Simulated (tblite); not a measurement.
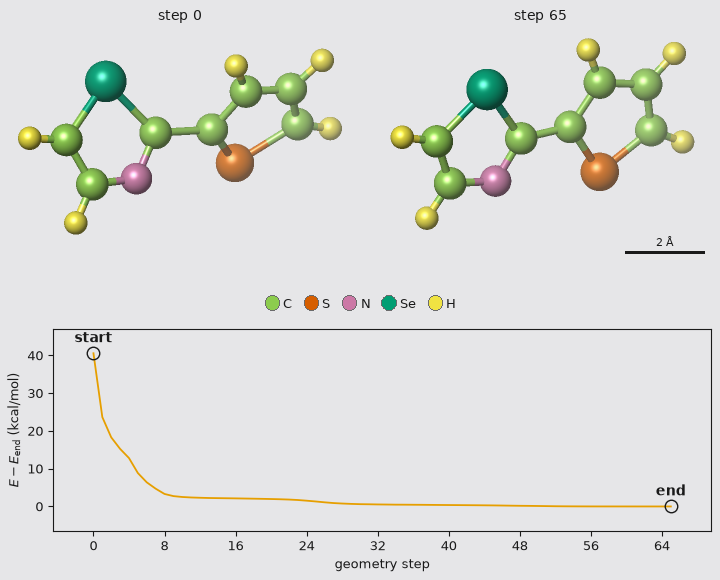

First and last geometry of a relaxation of C7H5NSSe, with the history of the run. A ball-and-stick model, seen at a tilt.

The calculation used GFN2-xTB geometry optimisation, gas phase in tblite 0.8.0. 

Read the history and describe the run.

Answer. It converged. The energy falls by 40.6 kcal/mol in 65 geometry steps. The largest move after the best rigid fit is that of the Se atom, 0.79 Å. Largest moves by element: Se 0.79 Å, H 0.71 Å, S 0.57 Å, N 0.36 Å, C 0.33 Å. Among the contacts that change: C–C 1.661 → 1.424 Å, C–S 1.886 → 1.717 Å, C–S 1.644 → 1.737 Å, C–C 1.332 → 1.404 Å. Among the angles between lasting bonds that change: C–C–Se 135.3° → 121.7°, C–C–C 115.5° → 128.4°, S–C–C 132.0° → 120.5°. Among other motions, torsion angles change about C–C by about 40°. The run took 0.48 s on 1 thread of Arm Neoverse V2, on a shared host.
